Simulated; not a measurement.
**Geometry relaxation, with input and output: CH8BNO2 (part 1 of 2)**

- system: CH8BNO2
- method: RHF/6-31G*

The input holds or restrains some coordinates. It belongs to a series of runs on one base structure; here: pulled along the bonds that form and break, towards end A.

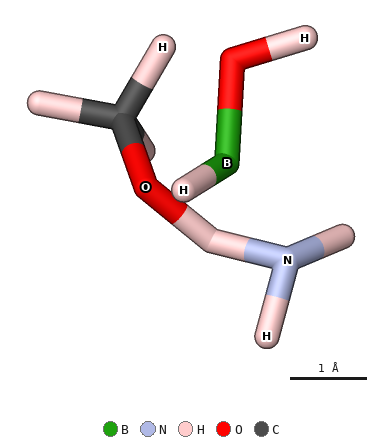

The starting structure (stick view, seen at a tilt).

**Results in brief**

- outcome: converged under the restraints of the input
- total energy: −7386.2574 eV
- mean-field energy: −7386.2574 eV
- largest force (length of the vector) at the end, held atoms and coordinates included: 1.867 eV/Å
- hardware: 1 thread of Arm Neoverse V2, 24 GiB of memory available, shared host
- wall time: 31 s
- peak memory: 0.17 GiB

**The input**
```yaml
crystal:
  periodic: [false, false, false]
  atoms:
    - { symbol: B, position_ang: [0.0, 0.0, 0.0] }
    - { symbol: "N", position_ang: [0.0, 0.0, 1.9] }
    - { symbol: H, position_ang: [-0.877, -0.2713, 2.43] }
    - { symbol: H, position_ang: [0.877, 0.2713, 2.43] }
    - { symbol: H, position_ang: [1.0305, 0.0, -0.595] }
    - { symbol: O, position_ang: [-1.2211, 0.0, -0.705] }
    - { symbol: H, position_ang: [-1.7308, -0.8467, -0.4965] }
    - { symbol: O, position_ang: [-0.2139, 1.6086, 0.5392] }
    - { symbol: C, position_ang: [-1.4111, 2.3603, 0.4047] }
    - { symbol: H, position_ang: [-2.1842, 1.7397, -0.0944] }
    - { symbol: H, position_ang: [-1.7728, 2.6639, 1.4093] }
    - { symbol: H, position_ang: [-1.2133, 3.2659, -0.206] }
    - { symbol: H, position_ang: [-0.1432, 1.0772, 1.5734] }
basis:
  gaussian: { orbitals: "6-31G*" }
hamiltonian:
  xc: hf
relax:
  f_tol: 0.15
  max_steps: 25
  restrain:
    - { distance: [0, 7], at: 2.61, k: 30.0 }
    - { distance: [12, 1], at: 2.26, k: 30.0 }
    - { distance: [0, 1], at: 1.55, k: 30.0 }
    - { distance: [12, 7], at: 1.01, k: 30.0 }
```

Launched with:
```bash
dft run input.yaml --threads 1 --pin off --max-ram 2048MiB --backend cpu --events-out ev --progress --plain --runs-dir out
```

**Log**
```
The last accepted step is kept in [file] (removed where the run ends without a failure and the disk answers)
Engine: dft, aarch64-unknown-linux-gnu
Functional definition: HF
  exchange = exact_x
  correlation = 0
1041 factors; integrals over basis functions are off by at most 4.3e-4 eV
mean field evaluation 1: about -7377.6679 eV, gradient 4.6e1 eV
mean field evaluation 2: about -7377.7575 eV, gradient 4.6e1 eV
mean field evaluation 4: about -7382.1122 eV, gradient 3.8e0 eV
mean field evaluation 8: about -7382.1616 eV, gradient 7.2e-2 eV
mean field -7382.16162527 eV, -271.2894359199 hartree, gradient 1.8e-5 eV, S^2 0.000000; 0 other end points of the search recorded, 0 dependent functions left out
the calculation of the forces begins
reference -7382.16162527 eV, -271.2894359199 hartree; 21, 21 occupied and 70, 70 virtual orbitals, 1041 factors
relax step   1: F+E_penalty+E_count = -7382.16162527 eV  Δ(F+E_penalty+E_count) = +0.000e0 eV  max|allowed force component| = 5.743e0 eV/Å  E_restraint = 33.34211914 eV  max|allowed force component, restraints' pulls added| = 3.381e1 eV/Å  Δτ_max = 0.0000 Å  (34 SCF iters, accepted)
  distance B 0 - O 7 = 1.7100 Å
  distance H 12 - N 1 = 1.1347 Å
  distance B 0 - N 1 = 1.9000 Å
  distance H 12 - O 7 = 1.1649 Å
these checks for a lower state are left out or cut short: starts, cluster_reference, orbital_swaps, neighbouring_geometries, increment
1041 factors; integrals over basis functions are off by at most 6.5e-4 eV
mean field evaluation 16: about -7382.8228 eV, gradient 4.2e-1 eV
mean field -7382.82316821 eV, -271.3137471745 hartree, gradient 1.9e-5 eV, S^2 0.000000; 0 other end points of the search recorded, 0 dependent functions left out
[... from here on the field's lines of each further geometry are left out, up to the last ...]
relax step   2: F+E_penalty+E_count = -7382.82316821 eV  Δ(F+E_penalty+E_count) = -6.615e-1 eV  max|allowed force component| = 3.207e0 eV/Å  E_restraint = 16.55536530 eV  max|allowed force component, restraints' pulls added| = 2.582e1 eV/Å  Δτ_max = 0.1947 Å  (39 SCF iters, accepted)
relax step   3: F+E_penalty+E_count = -7383.38216720 eV  Δ(F+E_penalty+E_count) = -5.590e-1 eV  max|allowed force component| = 2.877e0 eV/Å  E_restraint = 5.79854691 eV  max|allowed force component, restraints' pulls added| = 1.341e1 eV/Å  Δτ_max = 0.1948 Å  (32 SCF iters, accepted)
relax step   4: F+E_penalty+E_count = -7384.33932422 eV  Δ(F+E_penalty+E_count) = -9.572e-1 eV  max|allowed force component| = 2.720e0 eV/Å  E_restraint = 0.63977797 eV  max|allowed force component, restraints' pulls added| = 4.359e0 eV/Å  Δτ_max = 0.1946 Å  (30 SCF iters, accepted)
relax step   5: F+E_penalty+E_count = -7385.64301581 eV  Δ(F+E_penalty+E_count) = -1.304e0 eV  max|allowed force component| = 1.727e0 eV/Å  E_restraint = 0.07118886 eV  max|allowed force component, restraints' pulls added| = 1.013e0 eV/Å  Δτ_max = 0.1946 Å  (30 SCF iters, accepted)
relax step   6: F+E_penalty+E_count = -7385.99735706 eV  Δ(F+E_penalty+E_count) = -3.543e-1 eV  max|allowed force component| = 1.597e0 eV/Å  E_restraint = 0.07946704 eV  max|allowed force component, restraints' pulls added| = 7.403e-1 eV/Å  Δτ_max = 0.2000 Å  (30 SCF iters, accepted)
relax step   7: F+E_penalty+E_count = -7386.15351431 eV  Δ(F+E_penalty+E_count) = -1.562e-1 eV  max|allowed force component| = 1.778e0 eV/Å  E_restraint = 0.08930139 eV  max|allowed force component, restraints' pulls added| = 5.172e-1 eV/Å  Δτ_max = 0.2000 Å  (30 SCF iters, accepted)
relax step   8: F+E_penalty+E_count = -7386.22485626 eV  Δ(F+E_penalty+E_count) = -7.134e-2 eV  max|allowed force component| = 2.033e0 eV/Å  E_restraint = 0.09643248 eV  max|allowed force component, restraints' pulls added| = 3.491e-1 eV/Å  Δτ_max = 0.1180 Å  (31 SCF iters, accepted)
relax step   9: F+E_penalty+E_count = -7386.15949992 eV  Δ(F+E_penalty+E_count) = +6.536e-2 eV  max|allowed force component| = 1.702e0 eV/Å  E_restraint = 0.07436912 eV  max|allowed force component, restraints' pulls added| = 2.046e0 eV/Å  Δτ_max = 0.1952 Å  (30 SCF iters, rejected (line search))
relax step  10: F+E_penalty+E_count = -7386.24858590 eV  Δ(F+E_penalty+E_count) = -2.373e-2 eV  max|allowed force component| = 1.919e0 eV/Å  E_restraint = 0.09090540 eV  max|allowed force component, restraints' pulls added| = 1.389e-1 eV/Å  Δτ_max = 0.0976 Å  (31 SCF iters, accepted)
relax step  11: F+E_penalty+E_count = -7386.25432104 eV  Δ(F+E_penalty+E_count) = -5.735e-3 eV  max|allowed force component| = 1.751e0 eV/Å  E_restraint = 0.08601165 eV  max|allowed force component, restraints' pulls added| = 4.872e-1 eV/Å  Δτ_max = 0.0974 Å  (31 SCF iters, accepted)
the calculation of the forces begins
reference -7386.25741767 eV, -271.4399535144 hartree; 21, 21 occupied and 70, 70 virtual orbitals, 1041 factors
relax step  12: F+E_penalty+E_count = -7386.25741767 eV  Δ(F+E_penalty+E_count) = -3.097e-3 eV  max|allowed force component| = 1.833e0 eV/Å  E_restraint = 0.08029016 eV  max|allowed force component, restraints' pulls added| = 3.970e-2 eV/Å  Δτ_max = 0.0981 Å  (31 SCF iters, accepted)
  distance B 0 - O 7 = 2.6201 Å
  distance H 12 - N 1 = 2.2592 Å
  distance B 0 - N 1 = 1.4894 Å
  distance H 12 - O 7 = 0.9703 Å
1041 factors; integrals over basis functions are off by at most 5.9e-4 eV
mean field evaluation 96: about -7386.2168 eV, gradient 3.7e0 eV
```

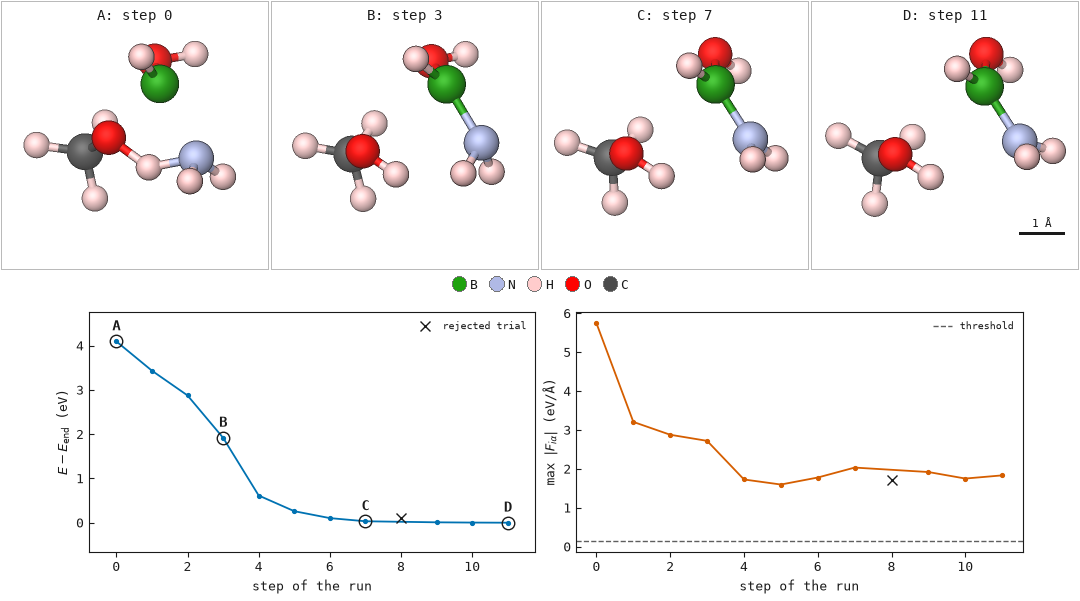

Frames of the restrained relaxation (ball-and-stick view, seen at a tilt) above the curves, on which the letters mark them (the first geometry is step 0 here and step 1 in the log).

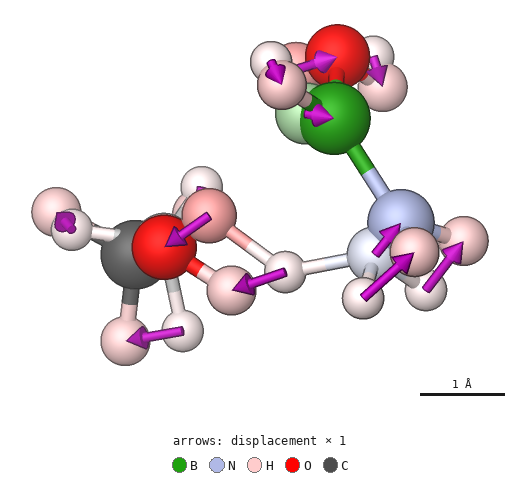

Start (faint) and end (solid) with the displacements as pink arrows, at true length (ball-and-stick view, seen at a tilt). The two geometries are laid on each other by the best rigid fit. The largest move after the best rigid fit is that of H4, 0.83 Å. By element the largest moves are H 0.83 Å, O 0.67 Å, N 0.50 Å, C 0.42 Å, B 0.39 Å. Among the contacts that change: N2–H13 1.135 → 2.259 Å, B1–N2 1.900 → 1.489 Å, O8–H13 1.165 → 0.970 Å, O6–H7 1.010 → 0.946 Å. Bonds break: N2–H13 (1.13 → 2.26 Å). Among the angles that change: H3–N2–H4 120.0° → 112.1°, B1–O6–H7 109.5° → 114.9°, C9–O8–H13 112.1° → 109.7°. Over 11 geometry steps the energy falls by 4.096 eV. The largest force component goes from 5.7 to 1.8 eV/Å. The line search rejected the trial step at point 8 (counted from 0) and went back. (Atoms are counted from 1 in the order of the input.)

```
mean field -7386.25741767 eV, -271.4399535144 hartree, gradient 1.1e-5 eV, S^2 0.000000; 1 other end points of the search recorded, 0 dependent functions left out
the calculation of the forces begins
reference -7386.25741767 eV, -271.4399535144 hartree; 21, 21 occupied and 70, 70 virtual orbitals, 1041 factors
Total energy: -7386.25741767 eV, -271.4399535144 hartree
Atom 0 at     0.132448    -0.289960     0.215958 Å, force    -0.013650    -0.517071     1.793588 eV/Å
Atom 1 at     0.053016    -0.463743     1.693065 Å, force     0.082108     0.217652    -1.833029 eV/Å
Atom 2 at    -0.695431    -0.968693     2.119425 Å, force     0.027920    -0.004585    -0.002148 eV/Å
Atom 3 at     0.902746    -0.548766     2.207281 Å, force    -0.011738     0.002036     0.006390 eV/Å
Atom 4 at     1.170821    -0.007947    -0.276014 Å, force     0.000235    -0.015830    -0.006043 eV/Å
Atom 5 at    -0.933906    -0.532749    -0.585229 Å, force    -0.030900     0.008833    -0.017168 eV/Å
Atom 6 at    -1.725304    -0.780936    -0.129961 Å, force     0.010343    -0.007288     0.001220 eV/Å
Atom 7 at    -0.266970     2.265071     0.636888 Å, force    -0.053104    -0.303554     1.077854 eV/Å
Atom 8 at    -1.550745     2.753436     0.375305 Å, force    -0.033709    -0.001312     0.009449 eV/Å
Atom 9 at    -2.254499     1.949973     0.170204 Å, force     0.003715     0.028697     0.005842 eV/Å
Atom 10 at    -1.932839     3.351072     1.200044 Å, force     0.004662     0.008610    -0.027252 eV/Å
Atom 11 at    -1.488435     3.381625    -0.502892 Å, force     0.006088    -0.016947     0.008443 eV/Å
Atom 12 at    -0.270801     1.760515     1.465626 Å, force     0.008028     0.600759    -1.017144 eV/Å
Dipole moment:    -0.437887    -0.291427     0.626848 e Å
```

**Trajectory as extended XYZ (Å, eV, eV/Å), 12 frames, from step=1 to step=12**
```
13
Properties=species:S:1:pos:R:3:forces:R:3 step=1 energy=-7382.16162
B     0.0000    0.0000    0.0000   -1.7531   5.4013   1.1773
N     0.0000    0.0000    1.9000    0.1740  -1.7582   1.4380
H    -0.8770   -0.2713    2.4300    2.6311   0.1027  -0.5097
H     0.8770    0.2713    2.4300   -1.8479  -2.1353  -0.4454
H     1.0305    0.0000   -0.5950    0.1634  -1.0643   0.7603
O    -1.2211    0.0000   -0.7050   -0.8486  -5.7435   1.4682
H    -1.7308   -0.8467   -0.4965    1.1840   2.3225  -1.0599
O    -0.2139    1.6086    0.5392    0.1761   3.3409  -2.4157
C    -1.4111    2.3603    0.4047    0.0831  -0.2094  -0.6640
H    -2.1842    1.7397   -0.0944    0.6198   0.9245   0.5524
H    -1.7728    2.6639    1.4093    0.2897  -0.1372  -0.7149
H    -1.2133    3.2659   -0.2060   -0.2610  -0.6665   0.5780
H    -0.1432    1.0772    1.5734   -0.6108  -0.3775  -0.1646
```
